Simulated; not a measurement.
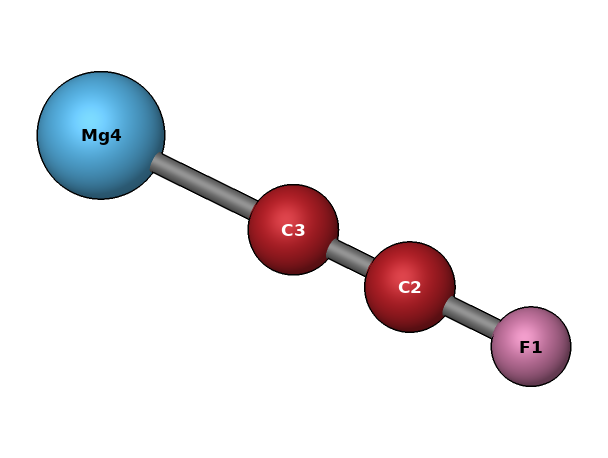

The questions are on Mulliken charges. Charge 0, doublet. Computed geometry: PBE-D4/def2-SVP optimisation. No frequency run is at hand to confirm it as a minimum. Method: UKS PBE-D4/def2-SVP.

Which atom carries the highest charge (most positive or least negative)?

Answer. Mg4 (0.45 e).

And the lowest?

Answer. C2 (−0.25 e).

Give the Mulliken charges atom by atom.

```json
{"atom": "F1", "value (e)": "−0.07"}
{"atom": "C2", "value (e)": "−0.25"}
{"atom": "C3", "value (e)": "−0.13"}
{"atom": "Mg4", "value (e)": "0.45"}
```

Mulliken values depend strongly on the basis set and can even reverse the polarity of a bond.

The run behind this (4 atoms in its input) took 14 s of wall time on 2 threads of Arm Neoverse N1. The host was shared, so the time is rough. The program was a development build.
